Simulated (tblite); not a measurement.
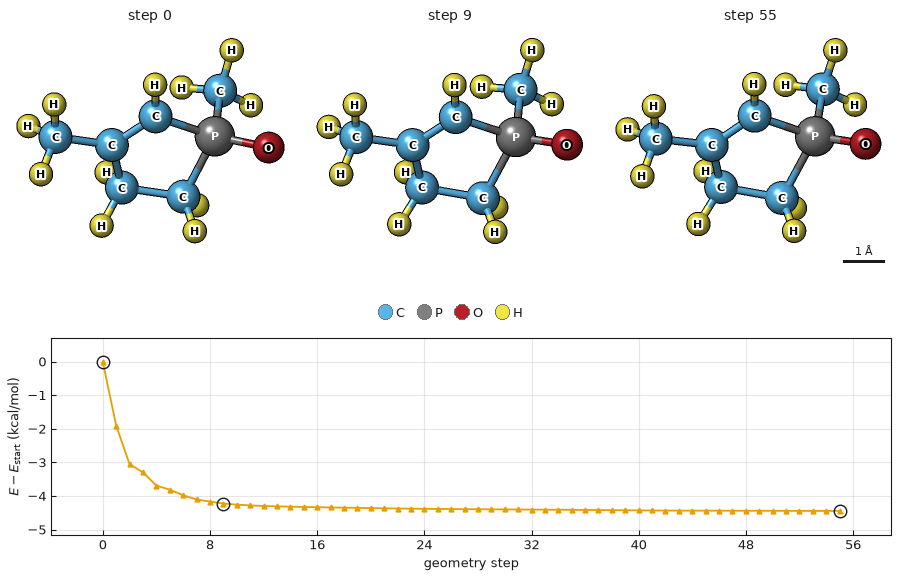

Frames of a relaxation of C$_{6}$H$_{11}$OP, marked on the history of the run. Style: ball-and-stick. Shown at a tilt.

All numbers below come from GFN2-xTB geometry optimisation, gas phase (tblite 0.8.0). 

What happens along the run?

Answer. After 55 geometry steps the energy has fallen by 4.44 kcal/mol. An H atom moves most after the best rigid fit: 0.15 Å. By element the largest moves are H 0.15 Å, O 0.14 Å, C 0.11 Å, P 0.04 Å. Near-neighbour distances that change, for instance: C–P 1.780 → 1.836 Å, C–P 1.765 → 1.809 Å, C–P 1.808 → 1.845 Å, O–P 1.505 → 1.468 Å. Bond angles that change, for instance: C–P–O 124.9° → 118.7°, O–P–C 112.9° → 117.0°, P–C–H 111.2° → 107.6°. From step 0 to 9: the O atom moves most (0.10 Å), energy −4.22 kcal/mol. From step 9 to 55: an H atom moves most (0.13 Å), energy −0.22 kcal/mol.

| step | E − E(0), kcal/mol |
| --- | --- |
| 0 | 0.00 |
| 1 | -1.90 |
| 2 | -3.05 |
| 3 | -3.29 |
| 4 | -3.69 |
| 5 | -3.81 |
| 6 | -3.98 |
| 7 | -4.10 |
| 8 | -4.16 |
| 9 | -4.22 |
| 10 | -4.26 |
| 12 | -4.29 |
| 15 | -4.32 |
| 17 | -4.34 |
| 19 | -4.35 |
| 22 | -4.37 |
| 24 | -4.38 |
| 27 | -4.39 |
| 29 | -4.39 |
| 31 | -4.40 |
| 34 | -4.41 |
| 36 | -4.41 |
| 38 | -4.42 |
| 41 | -4.43 |
| 43 | -4.43 |
| 46 | -4.44 |
| 48 | -4.44 |
| 50 | -4.44 |
| 53 | -4.44 |
| 55 | -4.44 |
